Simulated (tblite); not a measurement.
Frequency calculation, with input and output: C$_{9}$H$_{13}$F

- system: C$_{9}$H$_{13}$F, SMILES CC[C@@]12C=C[C@@](F)(CC1)C2
- method: GFN2-xTB harmonic vibrations, gas phase (tblite 0.8.0)

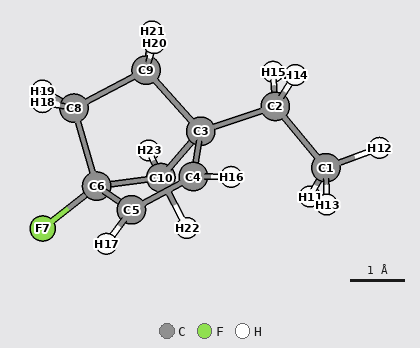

The structure (ball-and-stick view, seen at a tilt; atoms are numbered from 1 in the order of the input).

Summary:

```tsv
quantity	value
outcome	converged
total energy	−833.4447 eV
zero-point energy	124.0750 kcal/mol
hardware	1 CPU thread, shared host
peak memory	0.18 GiB
```

The input:
```
{"job": {"kind": "ir", "xc": "GFN2-xTB", "basis": "xTB"}, "charge": 0, "multiplicity": 1}
C      2.708351    -0.014681    -0.255915
C      1.488191     0.704612    -0.821053
C      0.191438     0.270484    -0.159593
C      0.073246     0.532069     1.325302
C     -0.902618    -0.228957     1.802351
C     -1.454825    -0.994223     0.629468
F     -2.190951    -2.108748     0.939802
C     -2.226297     0.026265    -0.237782
C     -1.087784     0.905492    -0.779288
C     -0.193966    -1.218963    -0.206812
H      2.664310    -1.078032    -0.476628
H      3.619083     0.385856    -0.694901
H      2.760933     0.110408     0.822841
H      1.602538     1.782266    -0.678633
H      1.424094     0.518179    -1.895629
H      0.648016     1.273566     1.848873
H     -1.315777    -0.275105     2.791605
H     -2.952422     0.581223     0.353964
H     -2.755746    -0.498951    -1.031789
H     -1.191170     1.948892    -0.484413
H     -1.034915     0.861776    -1.866840
H      0.520412    -1.867552     0.294592
H     -0.398892    -1.588890    -1.209444
```

The first line tells a small driver script what to run in tblite; the rest is the geometry in Å.

What the program printed:
```
mode    cm-1     km/mol
  1      85.0      0.03
  2     157.7      0.37
  3     193.9      0.55
  4     224.2      0.83
  5     266.3      1.72
  6     310.9      5.76
  7     375.2      1.83
  8     391.7      3.18
  9     414.1      2.10
 10     481.2      0.55
 11     493.1      0.88
 12     549.8      5.75
 13     640.5      6.96
 14     643.6      0.38
 15     779.2     16.99
 16     815.2      6.41
 17     821.9      2.96
 18     831.9      2.25
 19     851.5      1.35
 20     860.4      3.17
 21     951.2      1.45
 22     955.5      1.09
 23     993.2      1.89
 24    1009.6      6.63
 25    1023.4      2.48
 26    1047.4      3.85
 27    1057.0     11.23
 28    1070.2      3.03
 29    1091.5      0.91
 30    1115.1     37.19
 31    1133.0     18.82
 32    1153.7     21.72
 33    1170.0      2.76
 34    1196.7      9.47
 35    1202.9      7.39
 36    1222.5      6.96
 37    1234.2     15.43
 38    1268.3      2.86
 39    1286.7     22.75
 40    1299.8     38.92
 41    1333.2     17.83
 42    1346.8      2.87
 43    1414.3      2.13
 44    1476.5      1.70
 45    1478.2      0.08
 46    1487.8      0.01
 47    1500.4      2.59
 48    1502.4      1.76
 49    1508.6      2.83
 50    1657.3      4.33
 51    2964.2     33.06
 52    2978.5     26.15
 53    2986.7     13.82
 54    3004.0     30.28
 55    3006.6     35.70
 56    3016.6     51.36
 57    3017.0     38.59
 58    3028.4     30.25
 59    3037.1     47.76
 60    3041.3     40.86
 61    3047.4     30.95
 62    3132.0     21.47
 63    3157.0     31.07
```

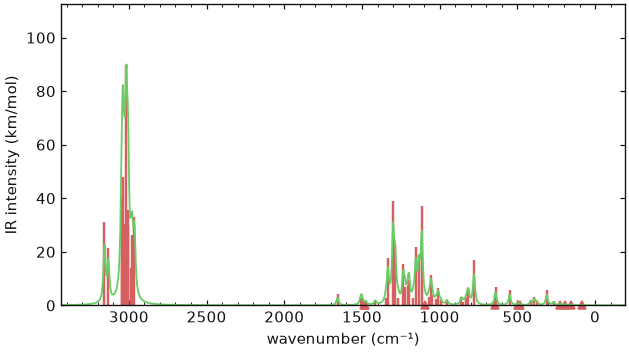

Harmonic infrared spectrum, unscaled: sticks (degenerate modes added up, dark ones marked on the axis) with a Lorentzian envelope of 16 cm⁻¹ full width, scaled to the tallest stick. 63 modes from 85 to 3157 cm⁻¹, none imaginary. The strongest line is at 3017 cm⁻¹ (90 km/mol).
